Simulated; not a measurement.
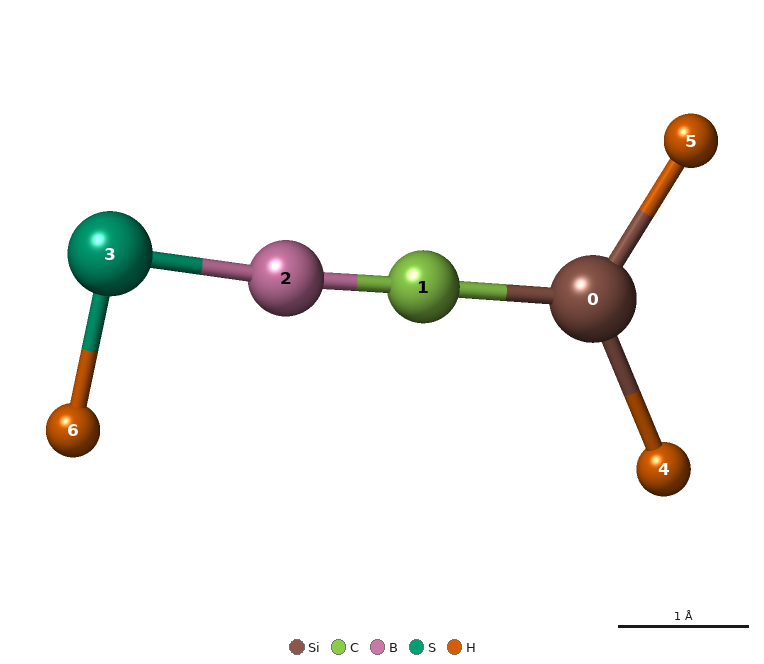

The picture shows the input geometry. Atoms are numbered from 0, in the order of the input.

The calculation was set up as follows.

```yaml
crystal:
  periodic: [false, false, false]
  atoms:
    - {symbol: Si, position_ang: [-0.610825, 1.281508, 0.447459]}
    - {symbol: C, position_ang: [0.031192, 0.110379, 0.180957]}
    - {symbol: B, position_ang: [0.550203, -0.836116, -0.045316]}
    - {symbol: S, position_ang: [1.275625, -2.052740, -0.243341]}
    - {symbol: H, position_ang: [-1.618510, 1.840586, -0.546448]}
    - {symbol: H, position_ang: [-0.242555, 1.887212, 1.706841]}
    - {symbol: H, position_ang: [0.614870, -2.230828, -1.500151]}
basis:
  gaussian: {orbitals: def2-SVP}
hamiltonian: {xc: pbe, dispersion: d4}
relax: {f_tol: 0.03, max_steps: 250}
```

Command:

```sh
dft run in.yaml --threads 2 --pin off --events-out ev --progress --plain --max-ram 4352MiB
```

Output (its end):

```
mean field -20454.64766336 eV, -751.6944369702 hartree, gradient 2.6e-5 eV, S^2 0.000000; 1 other end points of the search recorded, 0 dependent functions left out
the calculation of the forces begins
reference -20454.64769778 eV, -751.6944382352 hartree; 22, 22 occupied and 57, 57 virtual orbitals, 887 factors
Total energy: -20454.81502705 eV, -751.7005874727 hartree
Atom 0 at    -0.758085     1.603011     0.569454 Å, force    -0.008995     0.006886    -0.006424 eV/Å
Atom 1 at     0.014167     0.141339     0.182466 Å, force     0.009464    -0.007840     0.004941 eV/Å
Atom 2 at     0.635849    -1.042804    -0.142385 Å, force     0.000292    -0.005152    -0.007899 eV/Å
Atom 3 at     1.487582    -2.547350    -0.460350 Å, force    -0.007969     0.005271     0.002412 eV/Å
Atom 4 at    -1.770949     2.276510    -0.309953 Å, force    -0.001726    -0.000272     0.001105 eV/Å
Atom 5 at    -0.512672     2.378833     1.830041 Å, force     0.004335     0.000239     0.004113 eV/Å
Atom 6 at     0.904108    -2.809537    -1.669272 Å, force     0.004599     0.000867     0.001751 eV/Å
Dipole moment:    -0.131551     0.046238    -0.158149 e Å
```

Run time: the run behind this (7 atoms in its input) took 8.5 s of wall time on 2 threads of Intel Xeon 6975P-C. The host was shared, and the program was a development build.
